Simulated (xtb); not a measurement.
## Geometry relaxation of CH3GeO (part 1 of 2)

- system: CH3GeO, multiplicity 2, SMILES O=[CH][GeH2]
- method: GFN2-xTB, GBSA solvent dmf (xtb 6.7.1)

The geometry comes from this level: GFN2-xTB.

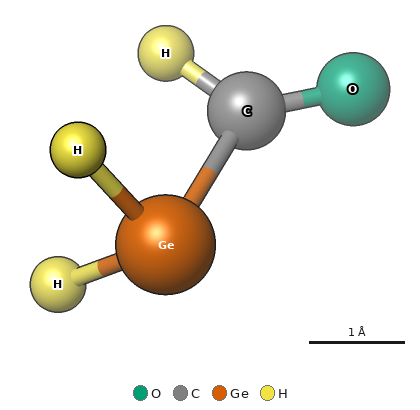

**Figure 1.** The starting structure (ball-and-stick view, seen at a tilt). Sticks mark near contacts.

The input (struc.tmol)
```
$coord
      0.570772878682     -3.882347836737      0.720439187752  o
     -0.121471595291     -1.826911628243      0.165369933166  c
      1.500045700467      1.657365400342      0.498434162631  ge
     -1.992621712112     -1.485022377776     -0.730511427997  h
      0.932579842503      2.528207890353     -2.282467905107  h
     -0.889324011510      3.008727449323      1.628736049554  h
$end
```

File xtb.inp
```
$chrg 0
$spin 1
$end
```

Hardware: 1 thread of Intel Xeon @ 2.90GHz (Ice Lake), 16 GiB of memory available, shared host.

Command:
```bash
xtb struc.tmol --opt tight --input xtb.inp --gbsa dmf reference --molden --parallel 1 > xtb.out
```

What the program printed
```
* xtb version 6.7.1
   ID    Z sym.   atoms
    1    8 o      1
    2    6 c      2
    3   32 ge     3
    4    1 h      4-6

           -------------------------------------------------
          |                Calculation Setup                |
           -------------------------------------------------

          program call               : xtb struc.tmol --opt tight --input xtb.inp --gbsa dmf reference --molden --parallel 1
          coordinate file            : struc.tmol
          omp threads                :                     1

           -------------------------------------------------
          |                 G F N 2 - x T B                 |
           -------------------------------------------------

      * Hamiltonian:
        H0-scaling (s, p, d)           1.850000    2.230000    2.230000
        zeta-weighting                 0.500000
      * Dispersion:
        s8                             2.700000
        a1                             0.520000
        a2                             5.000000
        s9                             5.000000
      * Repulsion:
        kExp                           1.500000    1.000000
        rExp                           1.000000
      * Coulomb:
        alpha                          2.000000
        third order                    shell-resolved
        anisotropic                    true
        a3                             3.000000
        a5                             4.000000
        cn-shift                       1.200000
        cn-exp                         4.000000
        max-rad                        5.000000

      * Solvation model:               GBSA
        Solvent                        dmf
        Parameter file                 internal GFN2-xTB/GBSA
        Dielectric constant                3.7000E+01
        Reference state                gsolv=reference [X=1]
        Free energy shift                  2.4760E-03 Eh       1.5537E+00 kcal/mol
        Temperature                        2.9815E+02 K
        Density                            9.5000E-01 kg/L
        Solvent mass                       7.3100E+01 g/mol
        Interaction kernel             Still
        Born radius scaling (c1)           1.7181E+00
        Born radii integrator          GBOBC
        Born offset                        0.0000E+00 a0       0.0000E+00 AA
        H-bond correction              true
        Ion screening                  false
        Surface tension                    1.0000E-05 Eh       1.5569E+01 dyn/cm
        Grid points                               230 per atom

          ...................................................
          :                      SETUP                      :
          :.................................................:
          :  # basis functions                  21          :
          :  # atomic orbitals                  20          :
          :  # shells                           10          :
          :  # electrons                        17          :
          :  max. iterations                   250          :
          :  Hamiltonian                  GFN2-xTB          :
          :  restarted?                      false          :
          :  GBSA solvation                   true          :
          :  PC potential                    false          :
          :  electronic temp.          300.0000000     K    :
          :  accuracy                    1.0000000          :
          :  -> integral cutoff          0.2500000E+02      :
          :  -> integral neglect         0.1000000E-07      :
          :  -> SCF convergence          0.1000000E-05 Eh   :
          :  -> wf. convergence          0.1000000E-03 e    :
          :  Broyden damping             0.4000000          :
          :  net charge                          0          :
          :  unpaired electrons                  1          :
          ...................................................

 iter      E             dE          RMSdq      gap      omega  full diag
   1     -9.3495305 -0.934953E+01  0.666E+00    3.07       0.0  T
   2     -8.8380025  0.511528E+00  0.147E+01    0.40       1.0  T
   3     -9.6370222 -0.799020E+00  0.641E+00    1.54       1.0  T
   4     -9.6368518  0.170402E-03  0.639E+00    1.53       1.0  T
   5     -9.6340522  0.279961E-02  0.211E+00    1.19       1.0  T
   6     -9.6370757 -0.302346E-02  0.180E+00    1.27       1.0  T
   7     -9.6420463 -0.497065E-02  0.124E+00    1.42       1.0  T
   8     -9.6441953 -0.214900E-02  0.773E-01    1.51       1.0  T
   9     -9.6452975 -0.110216E-02  0.264E-01    1.60       1.0  T
  10     -9.6454361 -0.138609E-03  0.164E-01    1.62       1.0  T
  11     -9.6454787 -0.425671E-04  0.352E-02    1.64       1.2  T
  12     -9.6454814 -0.270159E-05  0.185E-02    1.65       2.2  T
  13     -9.6454818 -0.434696E-06  0.473E-03    1.65       8.6  T
  14     -9.6454818  0.165884E-07  0.476E-03    1.65       8.6  T
  15     -9.6454818 -0.345225E-07  0.160E-03    1.65      25.5  T
  16     -9.6454818 -0.499894E-08  0.336E-04    1.65     121.6  T
  17     -9.6454818 -0.292852E-09  0.152E-05    1.65    2689.3  T

   *** convergence criteria satisfied after 17 iterations ***

         #    Occupation            Energy/Eh            Energy/eV
      -------------------------------------------------------------
         1        2.0000           -0.7578893             -20.6232
       ...           ...                  ...                  ...
         3        2.0000           -0.6195854             -16.8598
         4        2.0000           -0.5831456             -15.8682
         5        2.0000           -0.5757713             -15.6675
         6        2.0000           -0.5195478             -14.1376
         7        2.0000           -0.4348718             -11.8335
         8        2.0000           -0.4101215             -11.1600
         9        1.0000           -0.3626602              -9.8685 (HOMO)
        10                         -0.3019654              -8.2169 (LUMO)
        11                         -0.1598535              -4.3498
        12                         -0.1592686              -4.3339
        13                         -0.0319054              -0.8682
        14                          0.0172326               0.4689
       ...                                ...                  ...
        20                          0.8498636              23.1260
      -------------------------------------------------------------
                  HL-Gap            0.0606949 Eh            1.6516 eV
             Fermi-level           -0.3593518 Eh           -9.7785 eV

 SCC (total)                   0 d,  0 h,  0 min,  0.003 sec
 SCC setup                      ...        0 min,  0.000 sec (  4.533%)
 Dispersion                     ...        0 min,  0.000 sec (  0.592%)
 classical contributions        ...        0 min,  0.000 sec (  0.253%)
 integral evaluation            ...        0 min,  0.000 sec ( 11.572%)
 iterations                     ...        0 min,  0.002 sec ( 64.499%)
 molecular gradient             ...        0 min,  0.001 sec ( 16.941%)
 printout                       ...        0 min,  0.000 sec (  1.400%)

         :::::::::::::::::::::::::::::::::::::::::::::::::::::
         ::                     SUMMARY                     ::
         :::::::::::::::::::::::::::::::::::::::::::::::::::::
         :: total energy              -9.576102135857 Eh    ::
         :: total w/o Gsasa/hb        -9.570624237264 Eh    ::
         :: gradient norm              0.005361431987 Eh/a0 ::
         :: HOMO-LUMO gap              1.651591052170 eV    ::
         ::.................................................::
         :: SCC energy                -9.645481595988 Eh    ::
         :: -> isotropic ES            0.011120101317 Eh    ::
         :: -> anisotropic ES          0.001501812982 Eh    ::
         :: -> anisotropic XC          0.002404146255 Eh    ::
         :: -> dispersion             -0.002594924285 Eh    ::
         :: -> Gsolv                  -0.006573209379 Eh    ::
         ::    -> Gelec               -0.001095310786 Eh    ::
         ::    -> Gsasa               -0.007270658222 Eh    ::
         ::    -> Ghb                 -0.000683202866 Eh    ::
         ::    -> Gshift               0.002475962495 Eh    ::
         :: repulsion energy           0.069379460131 Eh    ::
         :: add. restraining           0.000000000000 Eh    ::
         :: total charge               0.000000000000 e     ::
         :::::::::::::::::::::::::::::::::::::::::::::::::::::

      -----------------------------------------------------------
     |                   =====================                   |
     |                        A N C O P T                        |
     |                   =====================                   |
     |               Approximate Normal Coordinate               |
     |                Rational Function Optimizer                |
      -----------------------------------------------------------
      -----------------------------------------------------------
     |                   =====================                   |
     |                        A N C O P T                        |
     |                   =====================                   |
     |               Approximate Normal Coordinate               |
     |                Rational Function Optimizer                |
      -----------------------------------------------------------

          ...................................................
          :                      SETUP                      :
          :.................................................:
          :   optimization level             tight          :
          :   max. optcycles                   200          :
          :   ANC micro-cycles                  20          :
          :   degrees of freedom                12          :
          :.................................................:
          :   RF solver                   davidson          :
          :   write xtbopt.log                true          :
          :   linear?                        false          :
          :   energy convergence         0.1000000E-05 Eh   :
          :   grad. convergence          0.8000000E-03 Eh/α :
          :   maxmium RF displ.          1.0000000          :
          :   Hlow (freq-cutoff)         0.1000000E-01      :
          :   Hmax (freq-cutoff)         5.0000000          :
          :   S6 in model hess.         20.0000000          :
          ...................................................

generating ANC from exact Hessian ...
Using Lindh-Hessian (1995)
 Shifting diagonal of input Hessian by    8.6144125092558720E-003
 Lowest  eigenvalues of input Hessian
    0.000000    0.000000    0.000000    0.000000    0.000000    0.000000
    0.010000    0.011923    0.013459    0.016799    0.017630    0.045204
    0.161684    0.317546    0.329415    0.357766    0.890064    2.143995
 Highest eigenvalues
    0.161684    0.317546    0.329415    0.357766    0.890064    2.143995

........................................................................
.............................. CYCLE    1 ..............................
........................................................................

 iter      E             dE          RMSdq      gap      omega  full diag
   1     -9.6454818 -0.964548E+01  0.327E-06    1.65       0.0  T
   2     -9.6454818 -0.124345E-13  0.342E-06    1.65   11925.5  T
   3     -9.6454818 -0.248690E-13  0.122E-06    1.65   33557.6  T
     SCC iter.                  ...        0 min,  0.000 sec
     gradient                   ...        0 min,  0.001 sec
 * total energy  :    -9.5761021 Eh     change       -0.3126388E-12 Eh
   gradient norm :     0.0053612 Eh/α   predicted     0.0000000E+00 (-100.00%)
   displ. norm   :     0.0267266 α      lambda       -0.4136189E-04
   maximum displ.:     0.0194069 α      in ANC's #4, #3, #6, ...

........................................................................
.............................. CYCLE    2 ..............................
........................................................................

 iter      E             dE          RMSdq      gap      omega  full diag
   1     -9.6446675 -0.964467E+01  0.185E-01    1.67       0.0  T
   2     -9.6446679 -0.334115E-06  0.109E-01    1.67       1.0  T
   3     -9.6446668  0.106616E-05  0.208E-02    1.67       2.0  T
   4     -9.6446680 -0.118008E-05  0.611E-03    1.67       6.7  T
   5     -9.6446680 -0.120027E-07  0.400E-03    1.67      10.2  T
   6     -9.6446680 -0.258931E-07  0.185E-03    1.67      22.1  T
   7     -9.6446680 -0.426245E-08  0.328E-04    1.67     124.5  T
   8     -9.6446680 -0.136849E-09  0.113E-04    1.67     360.5  T
     SCC iter.                  ...        0 min,  0.001 sec
     gradient                   ...        0 min,  0.001 sec
 * total energy  :    -9.5761160 Eh     change       -0.1390234E-04 Eh
   gradient norm :     0.0011968 Eh/α   predicted    -0.2069383E-04 (  48.85%)
   displ. norm   :     0.0312325 α      lambda       -0.1682784E-04
   maximum displ.:     0.0242005 α      in ANC's #4, #3, #5, ...

........................................................................
.............................. CYCLE    3 ..............................
........................................................................

 iter      E             dE          RMSdq      gap      omega  full diag
   1     -9.6442092 -0.964421E+01  0.182E-01    1.64       0.0  T
   2     -9.6442090  0.199447E-06  0.949E-02    1.66       1.0  T
   3     -9.6441870  0.220150E-04  0.845E-02    1.63       1.0  T
   4     -9.6442134 -0.263282E-04  0.647E-03    1.65       6.3  T
   5     -9.6442134 -0.262192E-07  0.213E-03    1.65      19.2  T
   6     -9.6442134 -0.837487E-08  0.849E-04    1.65      48.1  T
   7     -9.6442134 -0.474984E-09  0.132E-04    1.65     309.1  T
     SCC iter.                  ...        0 min,  0.001 sec
     gradient                   ...        0 min,  0.001 sec
 * total energy  :    -9.5761171 Eh     change       -0.1052266E-05 Eh
   gradient norm :     0.0020992 Eh/α   predicted    -0.8418812E-05 ( 700.06%)
   displ. norm   :     0.0302353 α      lambda       -0.2247229E-04
   maximum displ.:     0.0216947 α      in ANC's #5, #1, #3, ...

........................................................................
.............................. CYCLE    4 ..............................
........................................................................

 iter      E             dE          RMSdq      gap      omega  full diag
   1     -9.6442007 -0.964420E+01  0.153E-01    1.64       0.0  T
   2     -9.6442010 -0.296603E-06  0.901E-02    1.64       1.0  T
   3     -9.6441999  0.111426E-05  0.167E-02    1.63       2.4  T
   4     -9.6442012 -0.129691E-05  0.471E-03    1.64       8.7  T
   5     -9.6442012 -0.981531E-08  0.633E-04    1.64      64.5  T
   6     -9.6442012 -0.103730E-09  0.277E-04    1.64     147.2  T
     SCC iter.                  ...        0 min,  0.000 sec
     gradient                   ...        0 min,  0.001 sec
 * total energy  :    -9.5761025 Eh     change        0.1461668E-04 Eh
   gradient norm :     0.0023925 Eh/α   predicted    -0.1124695E-04 (-176.95%)
   displ. norm   :     0.0270511 α      lambda       -0.4575762E-04
   maximum displ.:     0.0197055 α      in ANC's #4, #5, #6, ...

........................................................................
.............................. CYCLE    5 ..............................
........................................................................
```

Timing: the xtb run behind this (6 atoms in its input) took 0.05 s of wall time on one thread of Intel Xeon Platinum 8375C (Ice Lake). The machine was shared, so the time is rough.
